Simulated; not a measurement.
CH4AlBO

Input file:

```
crystal:
  periodic: [false, false, false]
  atoms:
    - symbol: C
      position_ang: [1.940014, 0.078604, 0.208146]
    - symbol: Al
      position_ang: [1.627120, 1.608502, -1.016651]
    - symbol: B
      position_ang: [0.744793, -0.077784, 1.137289]
    - symbol: O
      position_ang: [-0.244309, -0.135425, 1.839265]
    - symbol: H
      position_ang: [2.072209, -0.843295, -0.371659]
    - symbol: H
      position_ang: [2.843364, 0.255740, 0.804856]
    - symbol: H
      position_ang: [2.116328, 3.053099, -0.580803]
    - symbol: H
      position_ang: [0.907403, 1.344764, -2.405378]
basis:
  gaussian:
    orbitals: def2-TZVPD
hamiltonian:
  xc: pbe0
output: {forces: true, orbitals: {seedname: orbitals}}
```

Command:

```sh
dft run input.yaml --threads 1 --pin off --max-ram 2610MiB --events-out events.jsonl --progress --plain --runs-dir runs
```

Geometry: B3LYP/6-31G*.

Level of theory: isolated molecule in a Gaussian basis; Kohn-Sham density functional theory, functional PBE0.

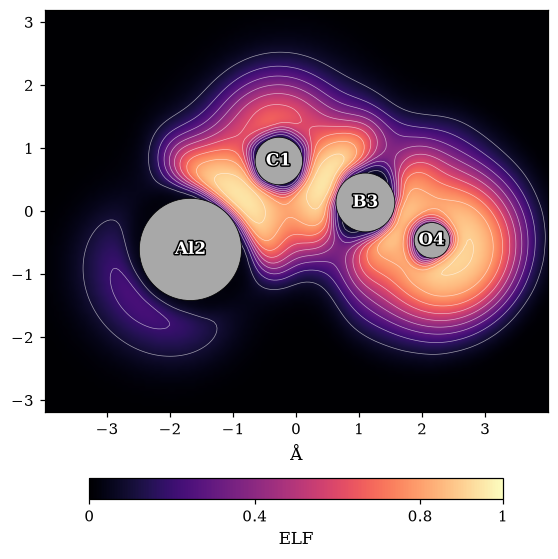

Figure 1. Electron localisation function on the plane of atoms Al2, C1 and B3. Grey discs cover the atomic cores.

**What does the map show?**

Atoms in the plane: C, Al, B and O. B–O (1.21 Å): the ELF peaks at about 0.85 between the atoms (a polar covalent bond). C–B (1.52 Å): the ELF peaks at about 0.95 between the atoms; localised, covalent bonding. C–Al (1.98 Å): the ELF peaks at about 0.95 between the atoms (a shared but strongly polarised pair). The ELF also peaks beside O4, away from the bonds: lone-pair regions.

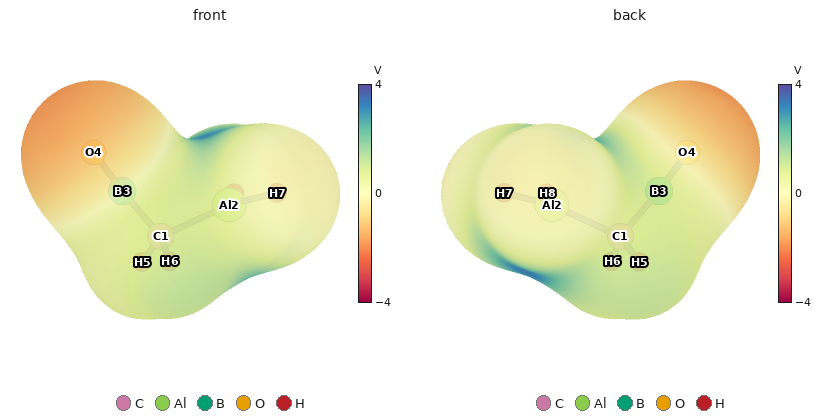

Figure 2. The electrostatic potential painted on the density surface at 0.001 e/bohr³, seen from the front and from behind; the colour scale runs from red (negative) to blue (positive).

**Describe the electrostatic potential map.**

The most negative region (about −1.8 V) lies over O4, the most positive (about +3.2 V) over Al2. O4 is a likely acceptor of a hydrogen bond.

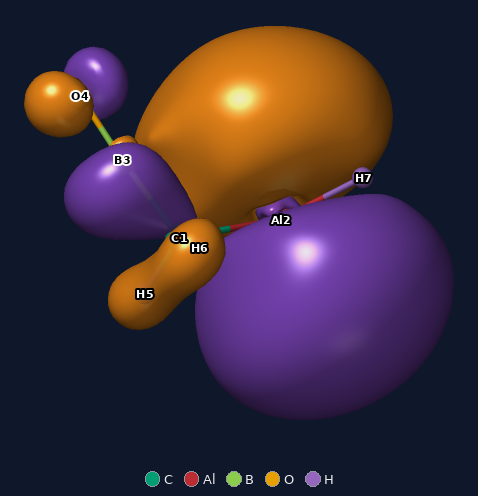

Figure 3. The LUMO at ±0.05 Å⁻³ᐟ² (orange and purple are the two phases), seen at an oblique angle.

**Describe this orbital and give its energy.**

It lies mainly on Al2 (about 75 %). Its energy is −1.92 eV.

Run time: the run behind this (8 atoms in its input) took 6.9 s of wall time on one thread of AMD EPYC 7R43 (Zen 3). The host was shared, so the time is rough. The program was a development build.
